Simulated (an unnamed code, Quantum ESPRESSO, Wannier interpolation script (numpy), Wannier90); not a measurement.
# Berry curvature and Hall response of free-standing square Re monolayer, spacing 2.74 A, part 3 of 3

How large a transverse current does the Berry curvature of free-standing square Re monolayer, spacing 2.74 A drive, and how does it follow the filling?

Quantum ESPRESSO and Wannier90; PBE, plane waves, spinors with spin–orbit coupling; Wannier interpolation.

So far. Step 9 (Sums over the zone): On the meshes from coarse to fine the spin Hall component z:xy at 300 K reads 0.484, 0.484 and 0.483 (hbar/e) e²/h. The last step changes it by under 1 %, so at the Fermi energy the sum has settled for this model.

**10. Spin Hall conductivity by postw90**

Level of this step: PBE plane-wave DFT on spinors with spin-orbit coupling, PseudoDojo norm-conserving fully relativistic potentials; Wannier interpolation, rigid bands, intrinsic parts; majority spin along the axis (Wannier90).

postw90 gives one component by its own formula, as a check of size and sign.

Input file w.win:

```
(the same file with)
berry = true
berry_task = shc
shc_method = qiao
berry_kmesh = 55 55 1
shc_alpha = 1
shc_beta = 2
shc_gamma = 3
kubo_adpt_smr = false
kubo_smr_fixed_en_width = 0.1
fermi_energy_min = -2.0885
fermi_energy_max = -0.0885
fermi_energy_step = 0.1
```

Command:

```console
$ OMP_NUM_THREADS=1 mpirun -n 2 postw90.x w > shc.out
```

The program printed:

```text
[excerpt: banners, tables of k-points and intermediate centres left out]
                                    SYSTEM
                                    ------
                              Lattice Vectors (Ang)
                    a_1     2.740000   0.000000   0.000000
                    a_2     0.000000   2.740000   0.000000
                    a_3     0.000000   0.000000  14.000000
                   Unit Cell Volume:     105.10640  (Ang^3)
                        Reciprocal-Space Vectors (Ang^-1)
                    b_1     2.293133   0.000000   0.000000
                    b_2     0.000000   2.293133   0.000000
                    b_3     0.000000   0.000000   0.448799
 *----------------------------------------------------------------------------*
 |   Site       Fractional Coordinate          Cartesian Coordinate (Ang)     |
 +----------------------------------------------------------------------------+
 | re   1   0.00000   0.00000   0.50000   |    0.00000   0.00000   7.00000    |
 *----------------------------------------------------------------------------*
 *-------------------------------- POSTW90 -----------------------------------*
 |  Number of Wannier Functions               :                18             |
 |  Number of electrons per state             :                 1             |
 |  Scissor shift applied to conduction bands :             0.000             |
 |  Number of valence bands                   :       not defined             |
 |  Fermi energy     :      21 steps from   -2.088 to   -0.088 eV             |
 |  Output verbosity (1=low, 5=high)          :                 1             |
 |  Timing Level (1=low, 5=high)              :                 1             |
 |  Optimisation (0=memory, 3=speed)          :                 3             |
[... cut ...]
 +----------------------------------------------------------------------------+
 | Completeness relation is fully satisfied [Eq. (B1), PRB 56, 12847 (1997)]  |
 +----------------------------------------------------------------------------+
 |                  b_k Vectors (Ang^-1) and Weights (Ang^2)                  |
 |                  ----------------------------------------                  |
 |            No.         b_k(x)      b_k(y)      b_k(z)        w_b           |
 |            ---        --------------------------------     --------        |
 +----------------------------------------------------------------------------+
 |                           b_k Directions (Ang^-1)                          |
 |                           -----------------------                          |
 |            No.           x           y           z                         |
 |            ---        --------------------------------                     |
 +----------------------------------------------------------------------------+
 Reading restart information from file w.chk :
 written on   at 19:51:28 ... done
 Reading overlaps from w.mmn in get_AA_R
 Reading spin matrices from w.spn in get_SS_R : Created
 Reading spin matrices from w.spn in get_SHC_R : Created
 Reading overlaps from w.mmn in get_SHC_R
 Properties calculated in module  b e r r y
   * Spin Hall Conductivity
     Qiao's SHC (Phys.Rev.B 98.214402)
     Fermi energy scan
 Calculation started
 Interpolation grid: 55 55 1
 Using fixed smearing
       fixed smearing width    0.100 eV
 Output data files related to Spin Hall conductivity:
   * w-shc-fermiscan.dat
 All done: postw90 exiting
```

Hardware: 2 MPI ranks of Arm Neoverse N1, shared host.

T = 0 K, mesh [55, 55, 1]. Table of spin Hall conductivity, z:xy by shift of the Fermi energy, zero at the Fermi energy typed for the model:

```
shift of the Fermi energy (eV)  spin Hall conductivity, z:xy ((hbar/e) e²/h)
                        -1.000                                        -0.618
                        -0.900                                        -0.422
                        -0.800                                        -0.273
                        -0.700                                         0.038
                        -0.600                                         0.412
                        -0.500                                         0.853
                        -0.400                                         0.925
                        -0.300                                          1.07
                        -0.200                                         0.924
                        -0.100                                         0.521
                         0.000                                         0.548
                         0.100                                         0.514
                         0.200                                         0.465
                         0.300                                         0.628
                         0.400                                          0.71
                         0.500                                         0.927
                         0.600                                          1.20
                         0.700                                          1.24
                         0.800                                         0.798
                         0.900                                         0.928
                         1.000                                         0.568
```

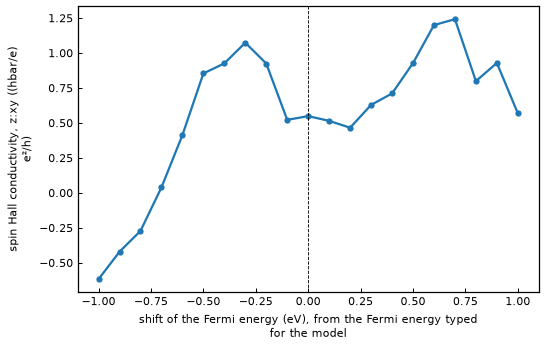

Spin Hall conductivity, z:xy, plotted against shift of the Fermi energy.

The scan is centred on the Fermi energy typed for the model. At zero temperature and on this coarse mesh it is a rough check: at zero shift it gives 0.548 against 0.483 from the script's dense sum, whose Fermi energy is moved by +61 meV.

**11. A check by hand**

The log gives -298.9 S/cm for a cell 14.00 Å high. A sheet's conductance is that value times the height: -298.9 S/cm × 14.00×10⁻⁸ cm = -4.184×10⁻⁵ S. One quantum is e²/h = 3.874×10⁻⁵ S, so the sheet carries -1.080 e²/h, whatever the vacuum.

**12. Outcome**

* state: ferromagnetic
* anomalous Hall conductivity at 300 K, σ_xy: -1.08 e²/h
* anomalous Nernst conductivity at 300 K, α_xy: 1.74 nA/K
* spin Hall conductivity z:xy (spin:current,field) at 300 K: 0.483 (hbar/e) e²/h
* Wannier functions: 18, miss along the path 26 meV r.m.s. near the Fermi energy

In words: At 300 K the intrinsic Hall conductivity of the sheet is -1.08 e²/h. The spin Hall conductivity z:xy is 0.483 (hbar/e) e²/h. Within ±1.0 eV this spin Hall component is largest in size, about 1.3, with the Fermi energy shifted by 0.60 eV, and it changes sign in that range; away from zero shift the mesh wasn't checked. A shift of the Fermi energy by ±0.1 eV moves the largest component between -1.42 and -0.275 e²/h, so doping, disorder or another functional can change it much. The curvature on the map reaches about 115 Å². In the results only the spin Hall component with the spin along the moments is given; where spin–orbit splittings are small, it also hangs on the damping of close pairs (0.02 eV here). Only the intrinsic part is computed; wherever there are carriers, scattering adds side-jump and skew parts of either sign. The typed magnetic state was kept; it was not shown to be the lowest, and a real sample may order otherwise. The atoms were not relaxed.

[Logs and program files are shortened in this print: banners, set-up blocks, solver, clock and traceback lines can be left out without a mark of their own.]

[Logs are printed without paths, hosts, clocks, repeated set-up lines and the standing remarks that a program may print on its own settings, such as how far it seeks lower states.]

[Hosts, paths, dates, database ids (printed as entryN), source tags and the programs' standing remarks are cut or masked in the printed files.]

[Where a cell is said to come from a database of computed structures, the database is the Materials Project.]

[Lattice constants of own cells that a recipe calls measured were typed without a cited source.]

[This study's Quantum ESPRESSO runs used version 7.5.]
